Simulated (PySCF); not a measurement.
# BNH3O (SMILES N[B]O) at U-r2SCAN/cc-pVTZ

What is the vertical ionisation energy of BNH3O at U-r2SCAN/cc-pVTZ? 

The results are computed with PySCF 2.14.0.

### 1 Starting point

BNH3O: 6 atoms, total charge 0, spin state doublet. As SMILES, `N[B]O`. The shape is that of a PBE0-D4/def2-TZVP optimisation. This is one conformer, not always the lowest.

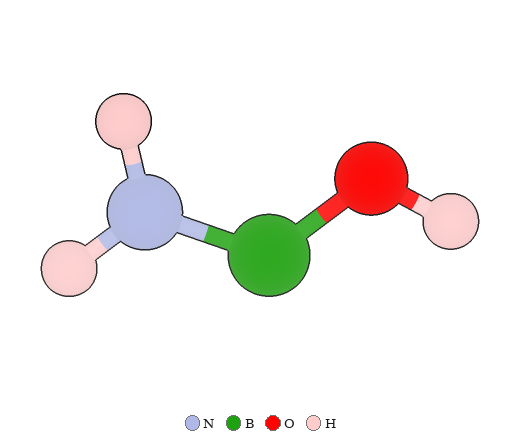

The structure, seen from a chosen angle (nitrogen light blue, boron green, oxygen red, hydrogen pink).

### 2 The energy at U-r2SCAN/cc-pVTZ

Contents of geometry.xyz:

```xyz
6
BH3NO
N     -0.781300     0.184600    -0.560400
B      0.032600    -0.490400     0.341500
O      1.270200    -0.047100     0.684600
H     -1.694900    -0.139800    -0.815500
H     -0.498900     1.042700    -1.012000
H      1.714300    -0.614000     1.315700
```

Contents of run.py:

```python
from pyscf import gto, dft

molecule = gto.M(
    atom='geometry.xyz',
    max_memory=1860,
    basis='cc-pvtz',
    verbose=3,
    spin=1,
)

myscf = dft.UKS(molecule, xc='r2scan')
myscf.conv_tol = 1e-10
myscf.grids.level = 2
myscf.kernel()
if not myscf.converged:
    myscf = myscf.newton().run(myscf.mo_coeff, myscf.mo_occ)

etot = myscf.e_tot
print('E(%s) = %.9f' % ('R2SCAN', etot))
```

On the command line:

```console
$ OMP_NUM_THREADS=1 python run.py
```

The program printed:

```text
WARN: HOMO -0.169643251455573 >= LUMO -0.16964325145557

converged SCF energy = -156.631881063241  <S^2> = 0.75391642  2S+1 = 2.0039126
E(R2SCAN) = -156.631881063
```

Wall time 23 s (1 thread of AMD EPYC 7R43 (Zen 3), shared host); peak memory 0.71 GiB.

### 3 The singlet cation, same level

Contents of calc.py:

```python
from pyscf import gto, dft

molecule = gto.Mole()
molecule.atom = [
    ('N', (-0.781300, 0.184600, -0.560400)),
    ('B', (0.032600, -0.490400, 0.341500)),
    ('O', (1.270200, -0.047100, 0.684600)),
    ('H', (-1.694900, -0.139800, -0.815500)),
    ('H', (-0.498900, 1.042700, -1.012000)),
    ('H', (1.714300, -0.614000, 1.315700)),
]
molecule.spin = 0
molecule.basis = 'cc-pvtz'
molecule.max_memory = 1860
molecule.verbose = 4
molecule.charge = 1
molecule.build()

calc0 = dft.RKS(molecule)
calc0.xc = 'r2scan'
calc0.conv_tol = 1e-10
calc0.grids.level = 2
calc0.kernel()
if not calc0.converged:
    calc0 = calc0.newton().run(calc0.mo_coeff, calc0.mo_occ)

energy = calc0.e_tot
print('Final energy', energy)
```

On the command line:

```console
$ OMP_NUM_THREADS=1 python calc.py
```

The program printed:

```text
PySCF version 2.14.0

[... 79 lines left out ...]
converged SCF energy = -156.334403280087
Final energy -156.33440328008717
```

It took 13 s on 1 thread of AMD EPYC 7R43 (Zen 3), shared host; peak memory 0.7 GiB.

### 4 Results

Level: U-r2SCAN/cc-pVTZ.

| quantity | value |
| --- | --- |
| doublet BNH3O: total energy | -156.63188 Eh |
| doublet BNH3O: dipole moment | 0.49 D |
| doublet BNH3O: HOMO energy (highest over α and β) | -4.43 eV |
| doublet BNH3O: LUMO energy (lowest over α and β) | -1.11 eV |
| doublet BNH3O: ⟨S²⟩ | 0.754 |
| singlet cation: total energy | -156.33440 Eh |
| singlet cation: HOMO energy | -13.92 eV |
| singlet cation: LUMO energy | -11.07 eV |
| singlet cation: HOMO–LUMO gap | 2.85 eV |
| vertical ionisation energy (to the singlet cation) | 8.095 eV |

In words: Removing an electron at fixed nuclei costs 8.09 eV (187 kcal/mol). Only the singlet of the ionised species was computed; a triplet could lie lower.
